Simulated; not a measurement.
## Electronic structure of Cl2H2O2Si in real space

Input

```
crystal:
  periodic: [false, false, false]
  atoms:
    - {symbol: Si, position_ang: [0.434727, 0.064500, 0.656813]}
    - {symbol: O, position_ang: [-0.331694, 0.015331, -1.090286]}
    - {symbol: O, position_ang: [1.439356, -1.062765, 0.497028]}
    - {symbol: H, position_ang: [0.127148, -0.777644, -1.422142]}
    - {symbol: Cl, position_ang: [0.935106, 2.027519, 0.774589]}
    - {symbol: Cl, position_ang: [-1.316657, -0.138813, 1.703360]}
    - {symbol: H, position_ang: [-1.287984, -0.128031, -1.119462]}
basis:
  gaussian: {orbitals: def2-TZVPP}
hamiltonian: {xc: pbe0, dispersion: d4}
output: {orbitals: {seedname: orbitals}}
```

Run with:

```sh
dft run in.yaml --threads 4 --pin off --events-out ev --progress --plain --max-ram 9574MiB
```

The product side of a reaction path; geometry: PBE0-D4/def2-TZVP.

The calculation used an electronic-structure code, RKS PBE0-D4/def2-TZVPP.

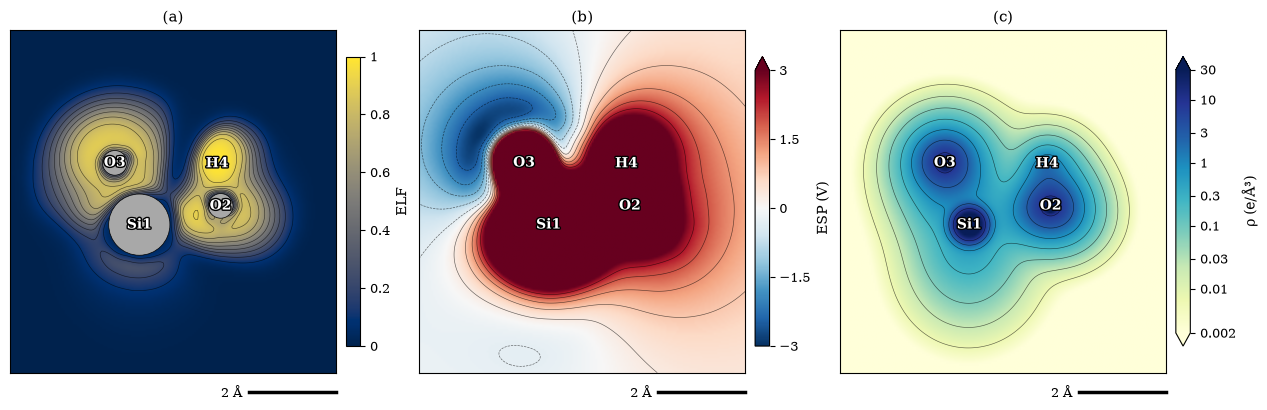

Figure 1. (a) ELF; (b) molecular electrostatic potential; (c) electron density on the plane of atoms O2, Si1 and O3. Grey discs cover the atomic cores in the ELF map.

### Describe what can be read from this map.

- The section cuts through Si, O and H sites.
- Si–O (1.52 Å): the density is about 1.6 e/Å³ at the midpoint; the ELF peaks at about 0.80 between the atoms, as expected for a short, strongly polar bond.
- O–H (0.97 Å): ρ is about 3.8 e/Å³ halfway; the ELF climbs to about 1 towards the hydrogen, as it does in any bond to H: an ordinary covalent bond to hydrogen.
- The ELF also peaks beside O3, away from the bonds: lone-pair regions.
- In this plane, outside the dense part of the molecule, the potential is most negative (−3.0 V) near O3.

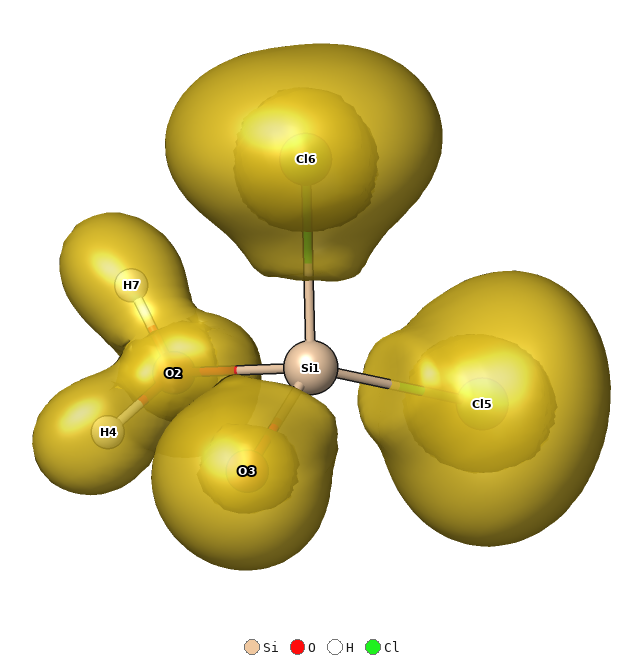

Figure 2. Isosurface of the ELF at 0.75 (yellow), seen at a tilt. Only the valence region is drawn (cores and ρ < 0.01 e/Å³ removed).

### Describe the localisation domains.

At this value the surface marks out two regions on Cl in which the atom's valence shell and bonds are merged, one region wrapped around O (its lone pairs, merged into a ring or cap) and one joined region spread over several atoms (H, O), in which their bonds and any lone pairs are merged. Along the contacts the grid gives the following. Si–Cl (2.03 Å): the ELF peaks at about 0.90 between the atoms (a shared but strongly polarised pair).

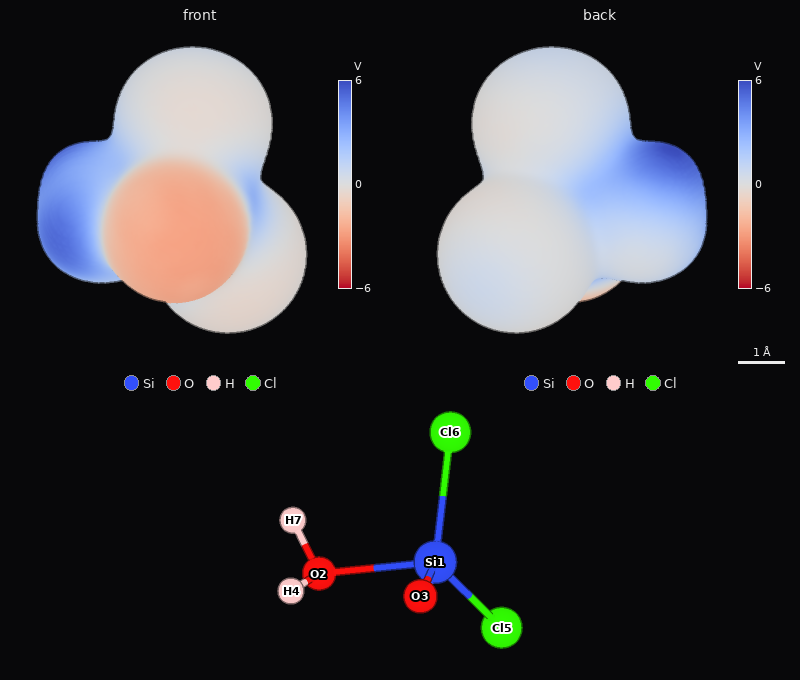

Figure 3. The electrostatic potential painted on the density surface at 0.004 e/bohr³, seen from the front and from behind; red is negative and blue positive. The bare structure is drawn below in the same view.

### Describe the electrostatic potential map.

The most negative region (about −2.7 V) lies over O3, the most positive (about +5.7 V) over H7. Cl5 shows a σ-hole: about +0.6 V at the tip opposite its bond, against about −0.1 V on its flanks. Cl6 shows a σ-hole: about +0.7 V at the tip opposite its bond, against about +0.2 V on its flanks. O3 is a likely acceptor of a hydrogen bond.

A run of the PBE0-D4/def2-TZVPP calculation behind this (7 atoms in its input) took 2.9 s on 4 threads of Arm Neoverse V1. The host was shared, so the time is rough. The program was a development build.
